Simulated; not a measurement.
Consider Pb(110).

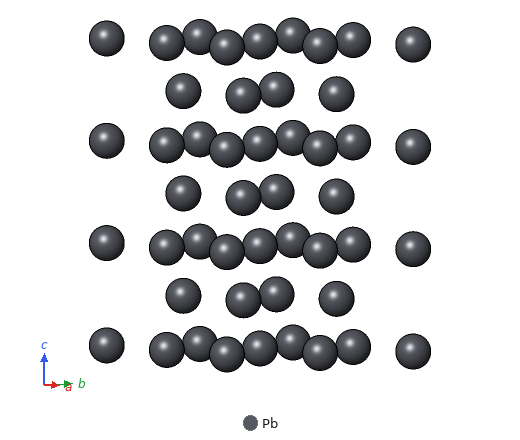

The structure (lead dark grey). 2×2×1 cells are drawn. Some periodic images of atoms are drawn too.

The cell holds 7 atoms: 7 Pb. Its edges and angles: a = 4.950 Å, b = 3.500 Å, c = 28.501 Å, α = 90.0°, β = 90.0°, γ = 90.0°. Vacuum lies along c.

```
Pb
1.0
     4.95000    0.00000    0.00000
     0.00000    3.50018    0.00000
     0.00000    0.00000   28.50054
Pb
7
Direct
  0.00000 0.00000 0.31578
  0.50000 0.50000 0.37719
  0.00000 0.00000 0.43859
  0.50000 0.50000 0.50000
  0.00000 0.00000 0.56141
  0.50000 0.50000 0.62281
  0.00000 0.00000 0.68422
```

Level of theory: plane-wave DFT, PBE, built-in PAW. Run with metal Pb, face 110, setting PBE, built-in PAW (420 eV).

Running mean over 1.75 Å of the planar mean; the ramp of the sawtooth is left out.

What does the calculation give for the electron's electrostatic potential energy less the Fermi level against z?

In the vacuum the potential turns flat, and its height over the Fermi level, 3.70 eV, is the work function of the face beside that plateau.

Table of electron's electrostatic potential energy less the Fermi level by z:

```tsv
z (Å)	electron's electrostatic potential energy less the Fermi level (eV)
4	3.70
5	3.70
6	3.65
7	3.24
8	-0.304
9	-4.76
10	-5.43
11	-5.47
12	-5.54
13	-5.57
14	-5.59
15	-5.58
16	-5.56
17	-5.50
18	-5.45
19	-5.32
20	-2.92
21	2.09
22	3.56
23	3.69
24	3.70
25	3.70
```

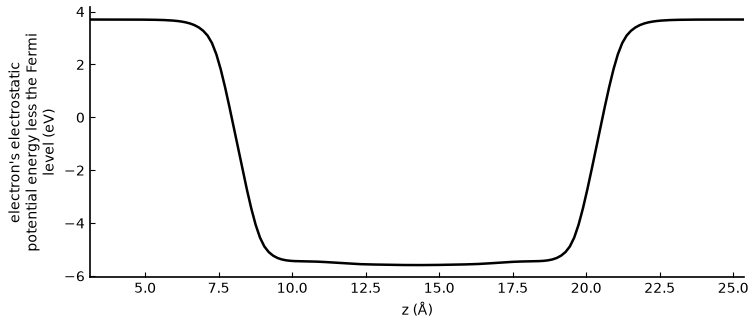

Electron's electrostatic potential energy less the Fermi level against z.

Measured cost of this study's runs, whether or not they are used above (Pb, 7 atoms, k-mesh 8×12×1), all on 2 threads of Arm Neoverse N1, shared host:

| run | level | cutoff | wall time |
| --- | --- | --- | --- |
| SCF | PBE | 420 eV | 2.6 min |
| SCF | LDA | 420 eV | 2.5 min |
| SCF | PBEsol | 420 eV | 2.6 min |
| SCF | RPBE | 420 eV | 2.6 min |
| SCF | r2SCAN | 500 eV | 6.1 min |
| SCF | PBE | 850 eV | 9.8 min |
| SCF | LDA | 761.9 eV | 5.4 min |
| relaxation of atoms | PBE | 420 eV | 6.7 min |
| SCF | PBE, spin-orbit | 420 eV | 19 min |
| SCF (altered settings) | PBE | 420 eV | 2.6 min |

[Logs are printed without paths, hosts, clocks, repeated set-up lines and the standing remarks that a program may print on its own settings, such as how far it seeks lower states.]

[Hosts, paths, dates, database ids (printed as entryN), source tags and the programs' standing remarks are cut or masked in the printed files.]

[Maps of the electrostatic potential energy from the program leave out the sawtooth potential of an applied field or a dipole correction, so their vacuum need not be flat; planar profiles and work functions include it.]
